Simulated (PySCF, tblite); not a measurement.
# C₅H₁₁GeNS: geometry, infrared bands and NMR shifts

What infrared bands and NMR shifts should C₅H₁₁GeNS (`C[S][Ge@@H]([CH3])[CH2]CC#N`) show?

Computed with tblite 0.8.0 and PySCF 2.14.0, with density-fitted response routines of our own, on a single molecule in the gas phase. Atoms count from 0, in the outputs and in this text.

## (1) The starting structure

19 atoms, charge 0, multiplicity 1; geometry from: force field or distance geometry start.

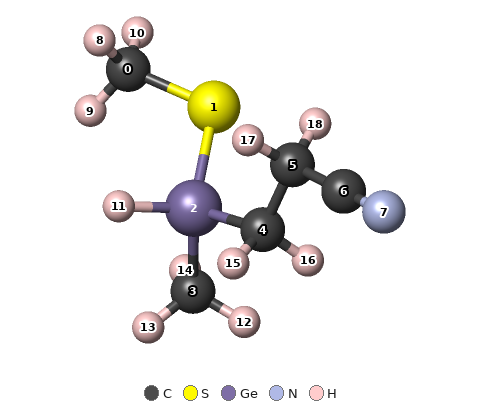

As it starts; carbon dark grey, sulfur yellow, germanium purple, nitrogen light blue, hydrogen pink, atoms numbered.

## (2) Geometry optimisation with GFN2-xTB

Job settings and geometry (Å):

```
{"job": {"kind": "relax", "xc": "GFN2-xTB", "basis": "xTB"}, "charge": 0, "multiplicity": 1}
C      2.981200    -1.493700    -0.260600
S      1.363600    -1.125000    -1.032100
Ge     0.391100     0.478500     0.089000
C      0.885100     2.271400    -0.577000
C     -1.549600     0.384000     0.074600
C     -2.103700    -1.007900     0.012700
C     -3.576400    -0.881700     0.004600
N     -4.723700    -0.783700    -0.011900
H      2.882200    -2.157600     0.632300
H      3.502000    -0.590300     0.097800
H      3.661800    -1.963300    -1.013400
H      0.837800     0.430000     1.564400
H      0.042400     2.693200    -1.176700
H      1.049300     2.936600     0.297100
H      1.811200     2.157200    -1.167800
H     -1.902700     0.860100     1.042900
H     -1.940100     0.952300    -0.786800
H     -1.890100    -1.514300     1.004000
H     -1.730900    -1.636400    -0.785400
```

On the command line:

```sh
$ OMP_NUM_THREADS=1 python probes_run.py task.json out
```

One launch serves the whole session: the jobs run in the order shown.

Output:

```text
step      E/eV     max force
  0    -662.86244    2.588
  1    -663.06207    1.812
  2    -663.00946    5.637
  3    -663.15386    0.374
  4    -663.17233    0.374
  5    -663.20392    0.301
  6    -663.21259    0.249
  7    -663.22242    0.207
  8    -663.22884    0.222
  9    -663.23753    0.312
 10    -663.24505    0.267
 11    -663.25067    0.150
 12    -663.25388    0.149
 13    -663.25633    0.135
 14    -663.25877    0.171
 15    -663.26112    0.131
 16    -663.26324    0.117
 17    -663.26542    0.111
 18    -663.26802    0.154
 19    -663.27081    0.171
 20    -663.27317    0.132
 21    -663.27501    0.130
 22    -663.27673    0.126
 23    -663.27855    0.131
 24    -663.28026    0.110
 25    -663.28152    0.080
 26    -663.28246    0.072
 27    -663.28350    0.106
 28    -663.28488    0.140
 29    -663.28644    0.125
 30    -663.28784    0.117
 31    -663.28894    0.093
 32    -663.28987    0.085
 33    -663.29080    0.082
 34    -663.29177    0.075
 35    -663.29277    0.086
 36    -663.29394    0.128
 37    -663.29545    0.165
 38    -663.29722    0.152
 39    -663.29894    0.100
 40    -663.30037    0.113
 41    -663.30156    0.100
 42    -663.30260    0.122
 43    -663.30342    0.092
 44    -663.30400    0.057
 45    -663.30447    0.051
 46    -663.30498    0.079
 47    -663.30562    0.095
 48    -663.30639    0.083
 49    -663.30725    0.064
 50    -663.30812    0.060
 51    -663.30896    0.081
 52    -663.30972    0.080
 53    -663.31036    0.051
 54    -663.31083    0.053
 55    -663.31118    0.037
 56    -663.31148    0.047
 57    -663.31185    0.052
 58    -663.31235    0.068
 59    -663.31298    0.068
 60    -663.31357    0.068
 61    -663.31402    0.057
 62    -663.31424    0.122
 63    -663.31482    0.081
 64    -663.31533    0.048
 65    -663.31600    0.060
 66    -663.31656    0.055
 67    -663.31739    0.085
 68    -663.31853    0.100
 69    -663.32017    0.107
 70    -663.32199    0.146
 71    -663.32369    0.152
 72    -663.32416    0.169
 73    -663.32651    0.106
 74    -663.32768    0.077
 75    -663.32905    0.084
 76    -663.32996    0.094
 77    -663.33114    0.096
 78    -663.33219    0.061
 79    -663.33269    0.085
 80    -663.33341    0.060
 81    -663.33380    0.046
 82    -663.33435    0.050
 83    -663.33480    0.056
 84    -663.33552    0.058
 85    -663.33607    0.056
 86    -663.33645    0.047
 87    -663.33679    0.053
 88    -663.33728    0.067
 89    -663.33812    0.060
 90    -663.33914    0.062
 91    -663.33976    0.063
 92    -663.34058    0.084
 93    -663.34143    0.078
 94    -663.34260    0.063
 95    -663.34349    0.059
 96    -663.34392    0.062
 97    -663.34439    0.045
 98    -663.34466    0.038
 99    -663.34491    0.042
100    -663.34514    0.040
101    -663.34534    0.048
102    -663.34562    0.042
103    -663.34592    0.040
104    -663.34618    0.048
105    -663.34642    0.050
106    -663.34655    0.134
107    -663.34672    0.030
108    -663.34684    0.038
109    -663.34700    0.050
110    -663.34719    0.037
111    -663.34745    0.031
112    -663.34768    0.026
113    -663.34785    0.023
114    -663.34797    0.027
115    -663.34807    0.025
116    -663.34816    0.022
117    -663.34822    0.018
118    -663.34826    0.014
119    -663.34830    0.013
120    -663.34833    0.016
121    -663.34837    0.016
122    -663.34841    0.015
123    -663.34844    0.014
124    -663.34846    0.013
125    -663.34849    0.013
126    -663.34853    0.017
127    -663.34860    0.022
128    -663.34868    0.024
129    -663.34875    0.021
130    -663.34881    0.019
131    -663.34888    0.018
132    -663.34894    0.019
133    -663.34900    0.017
134    -663.34904    0.017
135    -663.34910    0.020
136    -663.34917    0.020
137    -663.34924    0.017
138    -663.34930    0.017
139    -663.34934    0.024
140    -663.34937    0.023
141    -663.34941    0.020
142    -663.34945    0.020
143    -663.34949    0.017
144    -663.34953    0.018
145    -663.34957    0.018
146    -663.34962    0.021
147    -663.34968    0.024
148    -663.34975    0.023
149    -663.34984    0.028
150    -663.34995    0.027
151    -663.35008    0.030
152    -663.35022    0.037
153    -663.35037    0.033
154    -663.35054    0.033
155    -663.35071    0.025
156    -663.35082    0.017
157    -663.35087    0.035
158    -663.35091    0.027
159    -663.35095    0.020
160    -663.35099    0.012
161    -663.35100    0.017
162    -663.35101    0.009
```

Step by step: (not every step is listed) (the energy doesn't fall at every step)

```tsv
step	energy from step 0 (eV)	largest force (eV/Å)
0	0.0000	2.5877
1	-0.1996	1.8121
2	-0.1470	5.6370
3	-0.2914	0.3736
4	-0.3099	0.3736
5	-0.3415	0.3010
6	-0.3501	0.2495
7	-0.3600	0.2072
8	-0.3664	0.2217
22	-0.4143	0.1263
36	-0.4315	0.1276
50	-0.4457	0.0595
64	-0.4529	0.0483
78	-0.4697	0.0605
92	-0.4781	0.0841
106	-0.4841	0.1341
120	-0.4859	0.0156
134	-0.4866	0.0169
148	-0.4873	0.0231
157	-0.4884	0.0353
158	-0.4885	0.0268
159	-0.4885	0.0195
160	-0.4886	0.0124
161	-0.4886	0.0173
162	-0.4886	0.0089
```

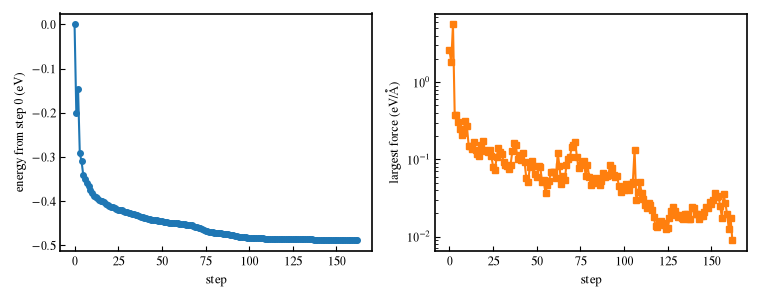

Energy and force, step by step.

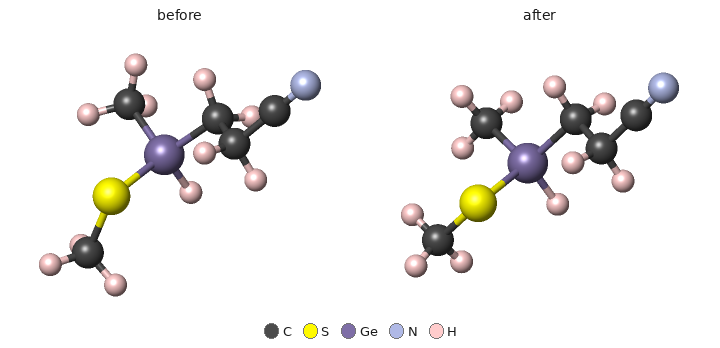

Before and after, at one scale.

Close pairs (by a distance rule), those that changed most:

```tsv
bond	before (Å)	after (Å)	change (Å)
Ge2–C4	1.943	1.996	+0.053
S1–Ge2	2.185	2.233	+0.048
C4–H15	1.135	1.091	-0.044
C5–H17	1.133	1.095	-0.039
C5–C6	1.478	1.440	-0.039
C0–H10	1.118	1.085	-0.033
C4–C5	1.499	1.530	+0.031
C0–H8	1.117	1.086	-0.031
```

The next job starts from the end point, and lists it.

## (3) Harmonic vibrations with GFN2-xTB

Job settings and geometry (Å):

```
{"job": {"kind": "ir", "xc": "GFN2-xTB", "basis": "xTB"}, "charge": 0, "multiplicity": 1}
C      2.936790    -1.160144    -0.570490
S      1.158711    -1.348665    -0.924988
Ge     0.346336     0.366835     0.251366
C      1.177741     2.086422    -0.301316
C     -1.633425     0.359462    -0.002588
C     -2.244092    -1.025806     0.221893
C     -3.671880    -0.969582     0.046890
N     -4.803043    -0.883227    -0.095380
H      3.097094    -1.103550     0.502278
H      3.319984    -0.272334    -1.064138
H      3.421760    -2.043791    -0.971306
H      0.683033     0.103575     1.723726
H      1.038425     2.242729    -1.367947
H      0.715428     2.910902     0.231824
H      2.242988     2.095384    -0.086061
H     -2.081422     1.078393     0.685020
H     -1.859035     0.698745    -1.015179
H     -2.028965    -1.381931     1.234234
H     -1.826234    -1.744165    -0.490137
```

Output:

```text
mode    cm-1     km/mol
  1      29.1      2.13
  2      41.0      0.17
  3      54.2      7.94
  4      72.0      5.97
  5      97.7      0.46
  6     114.1      3.03
  7     131.3      0.81
  8     150.5      4.57
  9     156.6      0.85
 10     182.5      1.90
 11     228.4      2.20
 12     373.8     26.75
 13     388.2      9.17
 14     472.0     29.19
 15     558.1     31.17
 16     578.1     94.53
 17     613.4    138.02
 18     642.4     11.52
 19     715.2     35.83
 20     719.2     37.22
 21     766.8    158.21
 22     807.5    126.94
 23     889.0     18.37
 24     945.5      0.18
 25     953.4      4.82
 26     979.6      9.13
 27    1055.0      2.48
 28    1086.8     15.46
 29    1184.0     23.84
 30    1231.9      2.23
 31    1298.8     10.95
 32    1311.4      4.77
 33    1319.3      2.39
 34    1422.8      6.16
 35    1446.0      2.93
 36    1450.6      2.05
 37    1451.7      0.86
 38    1454.0      6.30
 39    1459.8      3.95
 40    1782.1    444.01
 41    2410.9    248.41
 42    2941.3      5.74
 43    2954.7     11.21
 44    2963.1     43.14
 45    2974.5     17.82
 46    3015.0     10.27
 47    3017.0      9.71
 48    3019.0     16.54
 49    3028.3     10.21
 50    3034.1     17.01
 51    3058.2      3.05
```

The strongest bands and the atoms that carry them (share of the mass-weighted mode):

```tsv
cm⁻¹	km/mol	atoms
578	94.5	H11 68 %
613	138.0	H11 82 %
719	37.2	C0 36 %, S1 20 %
767	158.2	H13 38 %, H14 33 %, C3 16 %
808	126.9	H12 37 %, H11 19 %, C3 16 %, H14 16 %
1782	444.0	H11 98 %
2411	248.4	C6 60 %, N7 39 %
2963	43.1	H16 54 %, H15 31 %
```

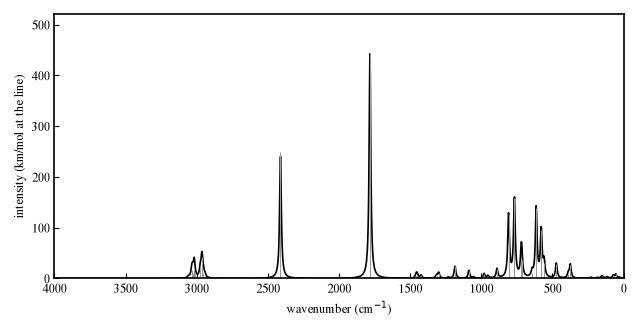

The infrared spectrum from these modes, unscaled. Lines are broadened to a width of 14 cm⁻¹ (Lorentzian).

## (4) Nuclear shieldings: PBE0/pcSseg-1

The job, as its differences from that of step 3:

```diff
@@ -1,2 +1,2 @@
-{"job": {"kind": "ir", "xc": "GFN2-xTB", "basis": "xTB"}, "charge": 0, "multiplicity": 1}
+{"job": {"kind": "nmr", "xc": "PBE0", "basis": "pcSseg-1"}, "charge": 0, "multiplicity": 1}
 C      2.936790    -1.160144    -0.570490
```

Level: GIAO PBE0/pcSseg-1 NMR shielding, non-relativistic, gas phase.

Output:

```text
coarse grid: 71944 points
cycle   1  E = -2726.0255214396  dE = -3.169e-02  |g| = 1.001e+00  |ddm| = 3.996e+00
cycle   2  E = -2725.8700279250  dE =  1.555e-01  |g| = 1.296e+00  |ddm| = 1.557e+00
cycle   3  E = -2726.1119335976  dE = -2.419e-01  |g| = 3.749e-01  |ddm| = 1.128e+00
cycle   4  E = -2726.1403779829  dE = -2.844e-02  |g| = 9.562e-02  |ddm| = 2.864e-01
cycle   5  E = -2726.1419921611  dE = -1.614e-03  |g| = 1.279e-02  |ddm| = 8.259e-02
cycle   6  E = -2726.1420358408  dE = -4.368e-05  |g| = 2.985e-03  |ddm| = 1.933e-02
cycle   7  E = -2726.1420380183  dE = -2.177e-06  |g| = 1.191e-03  |ddm| = 4.179e-03
final grid: 150912 points
cycle   8  E = -2726.1420270411  dE =  1.853e-07  |g| = 1.529e-03  |ddm| = 3.393e-03
cycle   9  E = -2726.1420264035  dE =  6.376e-07  |g| = 2.204e-03  |ddm| = 3.304e-03
cycle  10  E = -2726.1420276000  dE = -1.197e-06  |g| = 4.625e-04  |ddm| = 2.037e-03
cycle  11  E = -2726.1420276456  dE = -4.562e-08  |g| = 3.795e-05  |ddm| = 3.115e-04
cycle  12  E = -2726.1420276460  dE = -3.574e-10  |g| = 6.845e-06  |ddm| = 4.100e-05
converged SCF energy = -2726.1420276460

GIAO shielding tensors (ppm)
atom      isotropic    diamagn.    paramagn.     s11        s22        s33       span
  0 C      173.038     250.677     -77.639    162.631    165.507    190.976     28.346
  1 S      694.926    1060.303    -365.377    598.483    647.329    838.966    240.483
  2 Ge    1317.017    2758.608   -1441.591   1215.439   1327.207   1408.407    192.968
  3 C      186.851     252.539     -65.689    174.582    189.663    196.307     21.725
  4 C      168.446     255.426     -86.980    153.623    167.166    184.548     30.924
  5 C      173.120     245.960     -72.840    161.216    171.130    187.015     25.799
  6 C       61.827     257.171    -195.344    -60.087    -50.270    295.838    355.924
  7 N      -29.850     338.731    -368.581   -197.142   -187.324    294.916    492.058
  8 H       29.850      30.419      -0.569     23.964     27.962     37.624     13.660
  9 H       29.556      30.292      -0.735     23.065     28.255     37.349     14.284
 10 H       29.554      28.484       1.070     23.356     26.272     39.033     15.678
 11 H       26.553      31.216      -4.663     20.847     21.354     37.458     16.611
 12 H       31.323      31.241       0.082     26.623     28.405     38.941     12.317
 13 H       31.316      30.718       0.598     25.753     28.258     39.936     14.183
 14 H       30.871      30.741       0.130     25.029     29.126     38.457     13.428
 15 H       30.369      33.163      -2.793     24.698     29.795     36.615     11.918
 16 H       30.251      33.719      -3.468     25.100     30.243     35.411     10.310
 17 H       29.495      28.310       1.185     23.347     30.538     34.600     11.253
 18 H       29.402      29.041       0.361     21.877     32.359     33.971     12.094
```

Run time: 85 s. Hardware: 1 thread of Intel Xeon at 2.70GHz, shared host; peak memory 0.95 GiB.

Shifts follow as δ = σ(reference) − σ, with reference shieldings (ppm) from runs at the same level and on the same kind of geometry: 1H TMS 31.72, 13C TMS 186.9, 15N NH3 267.7, 33S CS2 504, 73Ge GeMe4 1331. The references are single molecules in the gas phase, so shifts against H2O, NH3, PH3, H3PO4 or CFCl3 are not on the usual liquid scales and can be off by tens of ppm. Atoms listed in one row are averaged.

```tsv
atoms	environment	σ (ppm)	δ (ppm)
C6	nitrile carbon	61.8	125.1
C4	sp3 CH2 bonded to Ge	168.4	18.5
C0	methyl carbon bonded to S	173.0	13.9
C5	sp3 CH2 α to a nitrile	173.1	13.8
C3	methyl carbon bonded to Ge	186.9	0.1
H11	hydrogen on a germanium bonded to 2 C, S	26.55	5.16
H18	hydrogen on an sp3 CH2 α to a nitrile	29.40	2.31
H17	hydrogen on an sp3 CH2 α to a nitrile	29.50	2.22
H8, H9, H10	hydrogen on a methyl carbon bonded to S	29.65	2.06
H16	hydrogen on an sp3 CH2 bonded to Ge	30.25	1.47
H15	hydrogen on an sp3 CH2 bonded to Ge	30.37	1.35
H12, H13, H14	hydrogen on a methyl carbon bonded to Ge	31.17	0.55
S1	sulfur bonded to C, Ge	695	-191
Ge2	germanium bonded to 2 C, S, H	1317	14
N7	nitrile nitrogen	-29.8	297.6
```

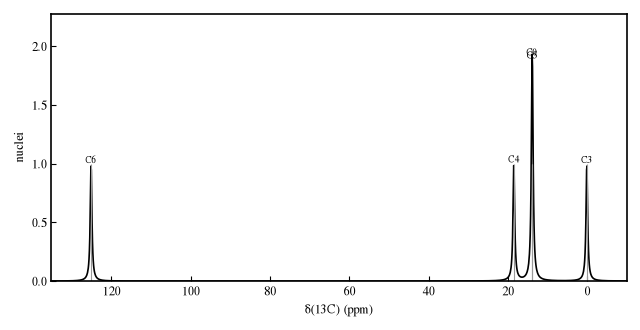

13C lines at the computed shifts, without couplings. Lines are broadened to a width of 0.50 ppm (Lorentzian).

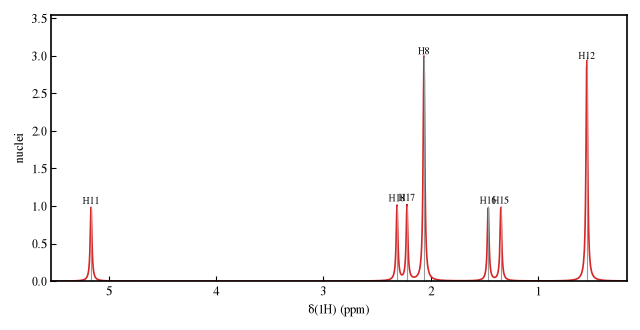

1H lines at the computed shifts, without couplings. Lines are broadened to a width of 0.02 ppm (Lorentzian).

The run also stored atomic charges by several schemes (e):

```tsv
atoms	Mulliken	IAO	Hirshfeld	ESP fit
C0	-0.38	-0.49	-0.12	-0.43
S1	-0.26	-0.19	-0.12	-0.29
Ge2	0.48	0.71	0.36	0.48
C3	-0.54	-0.68	-0.20	-0.59
C4	-0.52	-0.48	-0.14	-0.13
C5	-0.20	-0.29	-0.04	-0.36
C6	0.06	0.14	0.09	0.48
N7	-0.25	-0.25	-0.24	-0.52
```

IAO charges:

C0 -0.49; S1 -0.19; Ge2 0.71; C3 -0.68; C4 -0.48; C5 -0.29; C6 0.14; N7 -0.25; H8 0.15; H9 0.16; H10 0.17; H11 -0.11; H12 0.16; H13 0.16; H14 0.16; H15 0.16; H16 0.16; H17 0.18; H18 0.18

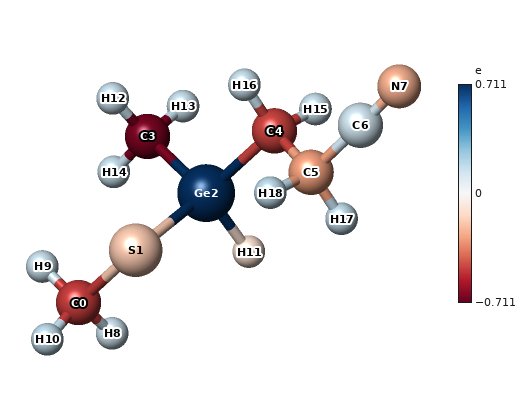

IAO charges, as colours on the atoms.

Mayer bond orders: C0–S1 0.98, S1–Ge2 1.02, Ge2–C3 1.01, Ge2–C4 0.95, C4–C5 1.00, C5–C6 1.02, C6–N7 3.07.

## (5) Results

| quantity | value |
| --- | --- |
| strongest single infrared mode (GFN2-xTB) | 1782 cm⁻¹, 444 km/mol |
| zero-point energy (GFN2-xTB) | 90.1 kcal/mol |
| 13C shifts against TMS (PBE0/pcSseg-1) | 125.1, 18.5, 13.9, 13.8, 0.1 ppm |
| 1H shifts against TMS (PBE0/pcSseg-1, means over atoms taken as alike) | 5.16, 2.31, 2.22, 2.06, 1.47, 1.35, 0.55 ppm |
| 33S shifts against CS2 (PBE0/pcSseg-1) | -191 ppm |
| 73Ge shifts against GeMe4 (PBE0/pcSseg-1) | 14 ppm |
| 15N shifts against NH3 (PBE0/pcSseg-1) | 297.6 ppm |

In words: The optimisation took 162 steps and gained 0.489 eV; among the close pairs (by a distance rule), Ge2–C4 changed most, from 1.943 to 1.996 Å. No mode is imaginary among the 51: a minimum at this level. The strongest single mode, at 1782 cm⁻¹, moves mainly H11. Unscaled tight-binding wavenumbers are off by several per cent, some by more. Its intensities can rank the bands wrongly. The most deshielded carbon is C6 (nitrile carbon), at 125.1 ppm: typical of a nitrile. At PBE0/pcSseg-1: The largest span, 492 ppm, is at N7, where the paramagnetic term is -369 ppm. Spin-orbit coupling is left out, which matters for shieldings and couplings at and beside the heavy atoms.
